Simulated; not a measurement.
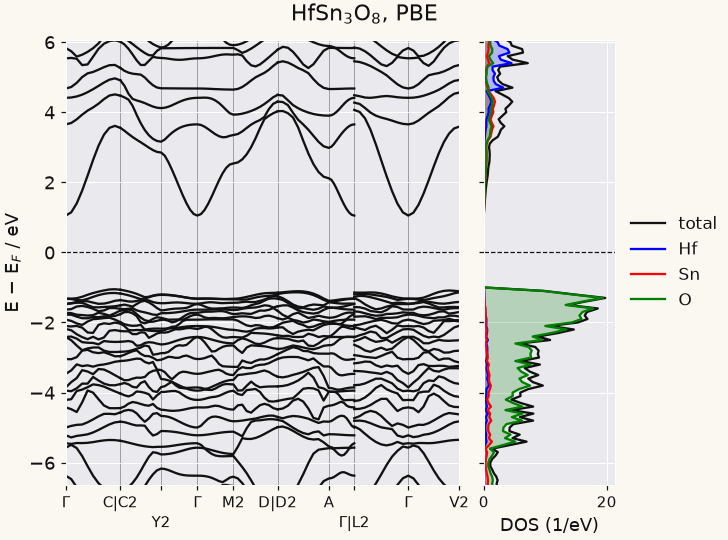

Band structure and density of states. Energies are counted from the Fermi level. The partial curves are projected on Löwdin-orthogonalised atomic shells.

The material is HfSn₃O₈, space group Cm, 12 atoms in the cell; a = 6.01 Å, b = 6.01 Å, c = 8.05 Å, α = 109.67°, β = 109.67°, γ = 39.09°.

Method: DFT PBE, scalar-relativistic, plane waves, PAW, no spin polarisation, 8×8×4 k mesh, 420 eV cutoff.

> Read off the fundamental gap and say whether it is direct.

The bands leave a gap. The gap along this path is 2.10 eV and indirect, from the valence-band top between Γ and C to the conduction-band bottom at Γ; the smallest direct gap is 2.37 eV, at Γ.

> Which states form the top of the valence band?

By projected weight, the top eV of the valence band is O almost alone.

> How much do the top valence band and the lowest conduction band disperse along the path?

The top valence band spans 0.3 eV and the lowest conduction band 3.0 eV; the flat valence band points to heavy, poorly mobile holes.

The structure is an invented one, so it need not be a known or stable phase. Spin-orbit coupling is left out, which matters for Hf.

The PBE single point behind this (12 atoms in its input) took 16 min of wall time on one thread of Intel Xeon at 2.5 GHz (Skylake/Cascade Lake), with a peak memory of 2.1 GiB. Command: `dft run input.yaml --threads 1 --pin off --max-ram 2560MiB --backend cpu --events-out ev --progress --plain --runs-dir out`. The host was shared, so the time is rough. The program was a development build.
